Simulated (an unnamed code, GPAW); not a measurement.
**Ballistic transport through ethane-1,2-dithiol between two Ir chains, from relaxation to T(E)**

Aim: the conductance of ethane-1,2-dithiol between two Ir chains after relaxation, and whether geometry, basis or functional moves it most.

Program: GPAW 26.7.0 and the unnamed code. Level of theory: unnamed-code plane waves; relaxation of the junction with the lead ends held; PAW set soft_1, in the first sound run; inputs show where later runs differ. Results are calculated unless marked as measured.

## Step 1: The structure

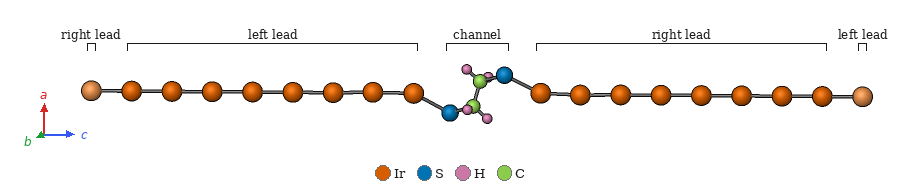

The starting structure, seen from the side, with the c axis across the page (iridium orange, sulfur blue, hydrogen pink, carbon green). Some periodic images of atoms are drawn too.

The cell holds 24 atoms: 16 Ir, 2 S, 4 H and 2 C. Cell: a = 9.333 Å, b = 9.000 Å, c = 41.707 Å, α = 90.0°, β = 90.0°, γ = 90.0°. Regions: left lead, 8 atoms (8 Ir); channel, 8 atoms (2 S, 4 H and 2 C); right lead, 8 atoms (8 Ir). Vacuum lies along a and b. The structure is stacked along c, and the current runs across the ab planes.

## Step 2: Relaxation

Transmission follows bond lengths closely, so the atoms between the held lead ends are relaxed first, from a slightly shaken start that lets symmetry break.

The input, input.yaml:

```yaml
crystal:
  lattice:
    - [9.3330271428, 0.0, 0.0]
    - [0.0, 9.0, 0.0]
    - [0.0, 0.0, 41.7073722623]
  atoms:
    - { symbol: Ir, position: [0.5, 0.5, 0.0275730629] }
    - { symbol: Ir, position: [0.5, 0.5, 0.0827191888] }
    - { symbol: Ir, position: [0.5, 0.5, 0.1378653146] }
    - { symbol: Ir, position: [0.5, 0.5, 0.1930114405] }
    - { symbol: Ir, position: [0.5, 0.5, 0.2481575664] }
    - { symbol: Ir, position: [0.5, 0.5, 0.3033036922] }
    - { symbol: Ir, position: [0.5043418303, 0.5011436353, 0.3576132824] }
    - { symbol: Ir, position: [0.499398633, 0.4988684513, 0.413432177] }
    - { symbol: S, position: [0.3763966412, 0.4041455785, 0.4604615004] }
    - { symbol: H, position: [0.6481483501, 0.5128594489, 0.4863456339] }
    - { symbol: H, position: [0.4102270892, 0.6315686734, 0.4906545741] }
    - { symbol: C, position: [0.4240845087, 0.5129044996, 0.4951036236] }
    - { symbol: C, position: [0.5744187816, 0.4853603412, 0.5039617927] }
    - { symbol: H, position: [0.5934489011, 0.3602252522, 0.5114066164] }
    - { symbol: H, position: [0.3491006279, 0.4910328564, 0.5137813143] }
    - { symbol: S, position: [0.6187893844, 0.5870250225, 0.5400592431] }
    - { symbol: Ir, position: [0.5063125488, 0.5019060802, 0.5873476832] }
    - { symbol: Ir, position: [0.4971785722, 0.4982279424, 0.6413106947] }
    - { symbol: Ir, position: [0.5, 0.5, 0.6966963078] }
    - { symbol: Ir, position: [0.5, 0.5, 0.7518424336] }
    - { symbol: Ir, position: [0.5, 0.5, 0.8069885595] }
    - { symbol: Ir, position: [0.5, 0.5, 0.8621346854] }
    - { symbol: Ir, position: [0.5, 0.5, 0.9172808112] }
    - { symbol: Ir, position: [0.5, 0.5, 0.9724269371] }
kpoints:
  mp_grid: { grid: [1, 1, 2] }
hamiltonian:
  xc: pbe
  pseudopotentials: { kind: paw, paw: { folder: soft_1 } }
scf:
  occupations: { method: fermi_dirac, width: 0.1 }
relax:
  f_tol: 0.03
  max_steps: 80
  constraints: [{ sites: [0, 1, 2, 3, 4, 5, 18, 19, 20, 21, 22, 23] }]
```

Started as:

```console
$ dft run input.yaml --threads 4 --pin off --max-ram 8192MiB --backend cpu --events-out ev --progress --plain --runs-dir out
```

Numbers of over 12 decimals in the logs are rounded to 6 here.

The log of the run:

```text
Engine: dft, x86_64-unknown-linux-gnu
Pseudopotentials: kind: paw
Pseudopotential: Ir, paw, valence charge 17, recommended cutoff 420 eV (normal), soft_1/Ir.paw
Pseudopotential: S, paw, valence charge 6, recommended cutoff 420 eV (normal), soft_1/S.paw
Pseudopotential: H, paw, valence charge 1, recommended cutoff 420 eV (normal), soft_1/H.paw
Pseudopotential: C, paw, valence charge 4, recommended cutoff 420 eV (normal), soft_1/C.paw
Functional definition: PBE
  parameter kappa = 0.804
  parameter beta = 0.066725
  exchange = pbe_x(kappa = kappa, mu = beta*pi^2/3)
  correlation = pbe_c(beta = beta)
Crystal: 24 atoms, lattice volume = 3503.304 Å³
Basis set: ecut = 420 eV, 68511 PW (Γ), exchange–correlation on 128×128×576 points (8 copies of the dense FFT grid, shifted against one another)
Bands: 178, of which v1, the nominal top of the filled ones, is band 148 counted from 1 (147 counted from 0)
Symmetry: 1 space group operations
Space group: P1 (ITA 1), of the structure as read, at distance tolerance 1.5e-4 Å
k-points: 2
Non-local potential: Ir, projectors of the file, l = 0: 3, l = 1: 2, l = 2: 2, l = 3: 1
Non-local potential: S, projectors of the file, l = 0: 2, l = 1: 2, l = 2: 1
Non-local potential: H, projectors of the file, l = 0: 2, l = 1: 1
Non-local potential: C, projectors of the file, l = 0: 2, l = 1: 2, l = 2: 1
PAW form: soft (Blöchl's): semilocal exchange-correlation on the pseudo side does not see the compensation charge
PAW one-centre angular grid: Ir, 590 points (default); XC on 64 Gauss nodes
PAW one-centre angular grid: S, 110 points (default); XC on 64 Gauss nodes
PAW one-centre angular grid: H, 110 points (default); XC on 64 Gauss nodes
PAW one-centre angular grid: C, 110 points (default); XC on 64 Gauss nodes
Initial density: superposition of atomic densities (neutral atoms: chi_scale 0, normalization atom)
Initial wavefunctions: pseudopotential atomic-orbital guess
Functional: x = pbe(κ = 0.804, μ = 0.219515), c = pbe(β = 0.066725)
SCF iter   1: F=—  HF=-193304.408453 eV  |F-HF|=—  |Δ(HF+E_count)|=         —  Δρ=2.58e-2  dr2=2.57e1  ethr=3.10e-3  ⟨swp⟩=7.0  Hψ=1400  notcnv=0  defer=2
preconditioner: auto → LDOS  [metal: Δε(μ)=0.045 eV  Ē_g=4.574 eV  σ=0.100 eV  W_gap=0.11  n_scr=366 (ndim 8)  ℏωp=8.1 eV  f_vac=0.744  D(μ)=47.08/eV (n_scr^D=236)  β→1.0]
SCF iter   2: F=—  HF=-193299.377024 eV  |F-HF|=—  |Δ(HF+E_count)|=    5.03e0  Δρ=1.34e-2  dr2=6.60e0  ethr=3.10e-3  ⟨swp⟩=4.0  Hψ=859  notcnv=0  defer=4
SCF iter   3: F=—  HF=-193298.283805 eV  |F-HF|=—  |Δ(HF+E_count)|=    1.09e0  Δρ=4.26e-3  dr2=8.79e-1  ethr=2.23e-3  ⟨swp⟩=2.5  Hψ=635  notcnv=0  defer=4
SCF iter   4: F=—  HF=-193298.196205 eV  |F-HF|=—  |Δ(HF+E_count)|=   8.76e-2  Δρ=1.65e-3  dr2=1.50e-1  ethr=2.97e-4  ⟨swp⟩=2.0  Hψ=598  notcnv=0  defer=4
SCF iter   5: F=—  HF=-193298.175708 eV  |F-HF|=—  |Δ(HF+E_count)|=   2.05e-2  Δρ=4.91e-4  dr2=1.91e-2  ethr=5.05e-5  ⟨swp⟩=2.5  Hψ=599  notcnv=0  defer=4
SCF iter   6: F=—  HF=-193298.177690 eV  |F-HF|=—  |Δ(HF+E_count)|=   1.98e-3  Δρ=3.38e-4  dr2=6.59e-3  ethr=6.46e-6  ⟨swp⟩=2.0  Hψ=515  notcnv=0  defer=4
SCF iter   7: F=—  HF=-193298.177133 eV  |F-HF|=—  |Δ(HF+E_count)|=   5.57e-4  Δρ=1.33e-4  dr2=1.65e-3  ethr=2.23e-6  ⟨swp⟩=2.5  Hψ=549  notcnv=0  defer=4
SCF iter   8: F=—  HF=-193298.177128 eV  |F-HF|=—  |Δ(HF+E_count)|=   4.72e-6  Δρ=6.61e-5  dr2=3.45e-4  ethr=5.56e-7  ⟨swp⟩=1.0  Hψ=354  notcnv=0  defer=4
SCF iter   9: F=—  HF=-193298.177152 eV  |F-HF|=—  |Δ(HF+E_count)|=   2.36e-5  Δρ=3.45e-5  dr2=1.02e-4  ethr=1.16e-7  ⟨swp⟩=1.0  Hψ=352  notcnv=0  defer=4
SCF iter  10: F=—  HF=-193298.177150 eV  |F-HF|=—  |Δ(HF+E_count)|=   1.44e-6  Δρ=1.83e-5  dr2=2.54e-5  ethr=3.43e-8  ⟨swp⟩=2.0  Hψ=378  notcnv=0  defer=4
SCF iter  11: F=-193298.177145 eV  HF=-193298.177150 eV  |F-HF|=4.66e-6  |Δ(HF+E_count)|=   2.96e-7  Δρ=9.31e-6  dr2=6.41e-6  ethr=7.60e-9  ⟨swp⟩=4.0  Hψ=1018  notcnv=0
smearing: bands 147 to 148 share 2.005 electrons (they would hold 2.000 with every lower band full and every higher one empty; bands counted from 0; each is filled to between 0.4925 and 0.5113 of a full level; at each k-point the levels lie within 7.5e-3 eV, against a smearing width of 0.1000 eV). The entropy term TS of this state is 1.7495 eV
SCF 1 converged in 11 iterations: F = -193298.177145 eV  dr2 = 6.41e-6
  greatest PAW one-centre occupation: 1.000 electrons in one spin orbital (limit 2), on the Ir atom at site 17 (counted from 0), in its partial waves of l = 0
relax step   1: F+E_penalty+E_count = -193298.17714512 eV  Δ(F+E_penalty+E_count) = +0.000e0 eV  max|allowed force component| = 3.482e0 eV/Å  Δτ_max = 0.0000 Å  (11 SCF iters, dr2 threshold 2.25e-5 eV, accepted)
Initial density: handed on by an earlier stage of this run
Initial wavefunctions: those handed on with the density
iter 1 solved again at ethr=3.38e-4 eV; its pass at ethr=3.10e-3 eV (dr2=1.00e0 eV) is discarded
SCF iter   1: F=—  HF=-193299.042583 eV  |F-HF|=—  |Δ(HF+E_count)|=         —  Δρ=4.45e-3  dr2=9.87e-1  ethr=3.38e-4  ⟨swp⟩=1.5  Hψ=1312  notcnv=0  defer=6
preconditioner: auto → LDOS  [metal: Δε(μ)=0.044 eV  Ē_g=4.394 eV  σ=0.100 eV  W_gap=0.11  n_scr=366 (ndim 8)  ℏωp=8.1 eV  f_vac=0.762  D(μ)=53.40/eV (n_scr^D=286)  β→1.0]
SCF iter   2: F=—  HF=-193298.990903 eV  |F-HF|=—  |Δ(HF+E_count)|=   5.17e-2  Δρ=1.78e-3  dr2=1.69e-1  ethr=3.34e-4  ⟨swp⟩=2.0  Hψ=567  notcnv=0  defer=6
SCF iter   3: F=—  HF=-193298.972582 eV  |F-HF|=—  |Δ(HF+E_count)|=   1.83e-2  Δρ=1.12e-3  dr2=6.89e-2  ethr=5.72e-5  ⟨swp⟩=2.5  Hψ=640  notcnv=0  defer=6
SCF iter   4: F=—  HF=-193298.961843 eV  |F-HF|=—  |Δ(HF+E_count)|=   1.07e-2  Δρ=3.91e-4  dr2=1.12e-2  ethr=2.33e-5  ⟨swp⟩=2.0  Hψ=444  notcnv=0  defer=6
SCF iter   5: F=—  HF=-193298.960688 eV  |F-HF|=—  |Δ(HF+E_count)|=   1.16e-3  Δρ=1.50e-4  dr2=2.10e-3  ethr=3.78e-6  ⟨swp⟩=2.0  Hψ=461  notcnv=0  defer=6
SCF iter   6: F=—  HF=-193298.960591 eV  |F-HF|=—  |Δ(HF+E_count)|=   9.67e-5  Δρ=6.47e-5  dr2=4.30e-4  ethr=7.10e-7  ⟨swp⟩=2.0  Hψ=407  notcnv=0  defer=6
SCF iter   7: F=-193298.960565 eV  HF=-193298.960581 eV  |F-HF|=1.62e-5  |Δ(HF+E_count)|=   1.07e-5  Δρ=1.90e-5  dr2=2.80e-5  ethr=3.38e-8  ⟨swp⟩=3.5  Hψ=1353  notcnv=0
smearing: bands 146 to 148 share 3.216 electrons (they would hold 4.000 with every lower band full and every higher one empty; bands counted from 0; each is filled to between 0.5163 and 0.5748 of a full level; at each k-point the levels lie within 2.4e-2 eV, against a smearing width of 0.1000 eV). The entropy term TS of this state is 1.6965 eV
SCF 2 converged in 7 iterations: F = -193298.960565 eV  dr2 = 2.80e-5
[...]
relax step  13: F+E_penalty+E_count = -193301.06911639 eV  Δ(F+E_penalty+E_count) = -1.962e-2 eV  max|allowed force component| = 7.100e-2 eV/Å  Δτ_max = 0.1994 Å  (8 SCF iters, dr2 threshold 1.16e-5 eV, accepted)
relax step  14: F+E_penalty+E_count = -193301.06641877 eV  Δ(F+E_penalty+E_count) = +2.698e-3 eV  max|allowed force component| = 8.193e-2 eV/Å  Δτ_max = 0.1999 Å  (10 SCF iters, rejected (line search))
relax step  15: F+E_penalty+E_count = -193301.07606282 eV  Δ(F+E_penalty+E_count) = -6.946e-3 eV  max|allowed force component| = 5.770e-2 eV/Å  Δτ_max = 0.0974 Å  (10 SCF iters, accepted)
relax step  16: F+E_penalty+E_count = -193301.07898804 eV  Δ(F+E_penalty+E_count) = -2.925e-3 eV  max|allowed force component| = 1.153e-1 eV/Å  Δτ_max = 0.0975 Å  (9 SCF iters, accepted)
relax step  17: F+E_penalty+E_count = -193301.07935503 eV  Δ(F+E_penalty+E_count) = -3.670e-4 eV  max|allowed force component| = 1.757e-1 eV/Å  Δτ_max = 0.0981 Å  (7 SCF iters, dr2 threshold 8.79e-6 eV, accepted)
relax step  18: F+E_penalty+E_count = -193301.08211235 eV  Δ(F+E_penalty+E_count) = -2.757e-3 eV  max|allowed force component| = 8.978e-2 eV/Å  Δτ_max = 0.0275 Å  (6 SCF iters, dr2 threshold 3.09e-5 eV, accepted)
relax step  19: F+E_penalty+E_count = -193301.08459743 eV  Δ(F+E_penalty+E_count) = -2.485e-3 eV  max|allowed force component| = 1.274e-2 eV/Å  Δτ_max = 0.0440 Å  (7 SCF iters, dr2 threshold 2.10e-6 eV, accepted)
relax step  20: F+E_penalty+E_count = -193301.08459842 eV  Δ(F+E_penalty+E_count) = -9.871e-7 eV  max|allowed force component| = 1.275e-2 eV/Å  Δτ_max = 0.0000 Å  (4 SCF iters, accepted)
relax step  21: F+E_penalty+E_count = -193301.08531654 eV  Δ(F+E_penalty+E_count) = -7.181e-4 eV  max|allowed force component| = 5.972e-2 eV/Å  Δτ_max = 0.0733 Å  (9 SCF iters, accepted)
relax step  22: F+E_penalty+E_count = -193301.08584034 eV  Δ(F+E_penalty+E_count) = -5.238e-4 eV  max|allowed force component| = 3.664e-2 eV/Å  Δτ_max = 0.0239 Å  (6 SCF iters, dr2 threshold 3.57e-6 eV, accepted)
relax step  23: F+E_penalty+E_count = -193301.08638867 eV  Δ(F+E_penalty+E_count) = -5.483e-4 eV  max|allowed force component| = 2.469e-2 eV/Å  Δτ_max = 0.0469 Å  (8 SCF iters, accepted)
relax step  24: F+E_penalty+E_count = -193301.08672810 eV  Δ(F+E_penalty+E_count) = -3.394e-4 eV  max|allowed force component| = 2.096e-2 eV/Å  Δτ_max = 0.0533 Å  (8 SCF iters, accepted)
SCF iter   1: F=—  HF=-193301.086474 eV  |F-HF|=—  |Δ(HF+E_count)|=         —  Δρ=7.38e-4  dr2=7.81e-3  ethr=2.55e-5  ⟨swp⟩=3.0  Hψ=862  notcnv=0  defer=5
preconditioner: auto → LDOS  [metal: Δε(μ)=0.038 eV  Ē_g=4.417 eV  σ=0.100 eV  W_gap=0.09  n_scr=366 (ndim 8)  ℏωp=8.1 eV  f_vac=0.763  D(μ)=49.64/eV (n_scr^D=256)  β→1.0]
SCF iter   2: F=—  HF=-193301.085594 eV  |F-HF|=—  |Δ(HF+E_count)|=   8.80e-4  Δρ=2.09e-4  dr2=1.56e-3  ethr=2.64e-6  ⟨swp⟩=3.0  Hψ=727  notcnv=0  defer=5
SCF iter   3: F=—  HF=-193301.085426 eV  |F-HF|=—  |Δ(HF+E_count)|=   1.67e-4  Δρ=8.80e-5  dr2=3.38e-4  ethr=5.28e-7  ⟨swp⟩=2.0  Hψ=654  notcnv=0  defer=5
SCF iter   4: F=—  HF=-193301.085363 eV  |F-HF|=—  |Δ(HF+E_count)|=   6.32e-5  Δρ=2.31e-5  dr2=2.27e-5  ethr=1.14e-7  ⟨swp⟩=2.0  Hψ=561  notcnv=0  defer=5
SCF iter   5: F=—  HF=-193301.086866 eV  |F-HF|=—  |Δ(HF+E_count)|=   1.50e-3  Δρ=1.00e-5  dr2=4.71e-6  ethr=7.68e-9  ⟨swp⟩=2.0  Hψ=610  notcnv=0  defer=5
SCF iter   6: F=—  HF=-193301.086867 eV  |F-HF|=—  |Δ(HF+E_count)|=   8.94e-7  Δρ=2.87e-6  dr2=5.97e-7  ethr=1.59e-9  ⟨swp⟩=2.0  Hψ=480  notcnv=0  defer=5
SCF iter   7: F=—  HF=-193301.086867 eV  |F-HF|=—  |Δ(HF+E_count)|=   1.61e-7  Δρ=1.30e-6  dr2=1.05e-7  ethr=3.38e-11  ⟨swp⟩=5.0  Hψ=1251  notcnv=0
SCF iter   8: F=-193301.086867 eV  HF=-193301.086867 eV  |F-HF|=9.87e-9  |Δ(HF+E_count)|=   1.35e-8  Δρ=5.85e-7  dr2=2.31e-8  ethr=3.38e-11  ⟨swp⟩=4.0  Hψ=1013  notcnv=0
SCF 25 converged in 8 iterations: F = -193301.086867 eV  dr2 = 2.31e-8
relax step  25: F+E_penalty+E_count = -193301.08686745 eV  Δ(F+E_penalty+E_count) = -1.393e-4 eV  max|allowed force component| = 1.768e-2 eV/Å  Δτ_max = 0.0326 Å  (8 SCF iters, accepted)
SCF converged after 8 iterations
Free energy (F): -193301.086867 eV
Harris-Foulkes:  -193301.086867 eV  (|F-HF|=9.87e-9)
Internal energy: -193299.526049 eV  (E = F + TS)
E sigma→0 (E₀):  -193300.306458 eV
Entropy (-TS):   -1.560819 eV (-65.034 meV/atom)
Fermi energy:    -3.325048 eV
--- Per-component energies (eV) ---
  E_band       = -9024.358007
  E_kinetic    = 9040.214240
  E_local      = -91025.541589  (includes V_loc(G=0)·N_el)
  E_nonlocal   = 3201.137532
  E_hartree    = 39325.030816
  E_xc         = -3922.355229
  E_vxc        = -4336.092190  (∫ρ·V_xc dr)
  E_paw        = -149677.821230  (= ΣΔE_a)
  E_vpaw       = -4554.139476  (= ΣTr[D̂ρ^β])
  E_aug_tail   = 0.001535  (compensation charges beyond the density's cutoff)
  E_ewald      = -240.192122
  E_smearing   = -1.560819  (= −TS)
  E_closure    = 0.000000  (closes the sum)
  Σ components = -193301.086867   (vs F -193301.086867, Δ=0.00e0)
--- Forces (eV/Å), atoms counted from 1 ---
  atom   1  Ir    -0.01168459     0.02525471     0.02298773
  atom   2  Ir     0.02473193    -0.05662384    -0.03693979
  atom   3  Ir    -0.02604990     0.05903571    -0.09266661
  atom   4  Ir     0.02850091    -0.06005855     0.18820192
  atom   5  Ir     0.16459176    -0.33577800     0.10633530
  atom   6  Ir    -0.21758486     0.44537376     0.18125027
  atom   7  Ir     0.00082465     0.00196214     0.00968009
  atom   8  Ir    -0.00146094     0.00238545    -0.01478415
  atom   9  S      0.00149839     0.00202314     0.00333955
  atom  10  H     -0.00855257     0.00040629    -0.00123973
  atom  11  H     -0.00745659    -0.00835178    -0.00024289
  atom  12  C      0.00016399    -0.00172743     0.00209014
  atom  13  C     -0.00069676     0.00168776    -0.00216664
  atom  14  H      0.00770850     0.00841965    -0.00046563
  atom  15  H      0.00863936    -0.00019068     0.00095239
  atom  16  S      0.00358912    -0.01154519     0.00063648
  atom  17  Ir    -0.00801903     0.01762408     0.00622587
  atom  18  Ir     0.00709735    -0.01768073    -0.00555131
  atom  19  Ir     0.19831698    -0.44669642    -0.17878547
  atom  20  Ir    -0.14770541     0.34172204    -0.10728774
  atom  21  Ir    -0.02907001     0.06092123    -0.18906236
  atom  22  Ir     0.02767621    -0.05880264     0.09347211
  atom  23  Ir    -0.02598935     0.05654353     0.03768604
  atom  24  Ir     0.01097431    -0.02598862    -0.02367073
  max |Σ_I F_I| component: 8.44e-5 eV/Å
--- Relaxed structure (25 steps of the walk, 24 accepted, 0 SCFs on fresh bases) ---
  F+E_penalty+E_count = -193301.08686745 eV   max|allowed force component| = 1.768e-2 eV/Å
  atoms:
    - { symbol: Ir, position: [0.5, 0.5, 0.027573] }
    - { symbol: Ir, position: [0.5, 0.5, 0.082719] }
    - { symbol: Ir, position: [0.5, 0.5, 0.137865] }
    - { symbol: Ir, position: [0.5, 0.5, 0.193011] }
    - { symbol: Ir, position: [0.5, 0.5, 0.248158] }
    - { symbol: Ir, position: [0.5, 0.5, 0.303304] }
    - { symbol: Ir, position: [0.555037, 0.382137, 0.350927] }
    - { symbol: Ir, position: [0.508558, 0.479650, 0.400435] }
    - { symbol: S, position: [0.542374, 0.405900, 0.449818] }
    - { symbol: H, position: [0.629674, 0.437457, 0.519621] }
    - { symbol: H, position: [0.550971, 0.639567, 0.480818] }
    - { symbol: C, position: [0.487784, 0.537758, 0.483794] }
    - { symbol: C, position: [0.515920, 0.463674, 0.516289] }
    - { symbol: H, position: [0.452569, 0.361998, 0.519293] }
    - { symbol: H, position: [0.374006, 0.563754, 0.480429] }
    - { symbol: S, position: [0.462107, 0.595797, 0.550281] }
    - { symbol: Ir, position: [0.493428, 0.520491, 0.599640] }
    - { symbol: Ir, position: [0.449487, 0.620053, 0.649075] }
    - { symbol: Ir, position: [0.5, 0.5, 0.696696] }
    - { symbol: Ir, position: [0.5, 0.5, 0.751842] }
    - { symbol: Ir, position: [0.5, 0.5, 0.806989] }
    - { symbol: Ir, position: [0.5, 0.5, 0.862135] }
    - { symbol: Ir, position: [0.5, 0.5, 0.917281] }
    - { symbol: Ir, position: [0.5, 0.5, 0.972427] }
```

Wall time 5.4 min (4 threads of AMD EPYC 9R14 (Zen 4), shared host); peak memory 5.5 GiB.

(Part 1 of 4 ends here.)

[Logs are printed without paths, hosts, clocks, repeated set-up lines and the standing remarks that a program may print on its own settings, such as how far it seeks lower states.]

[Hosts, paths, dates, database ids (printed as entryN), source tags and the programs' standing remarks are cut or masked in the printed files.]
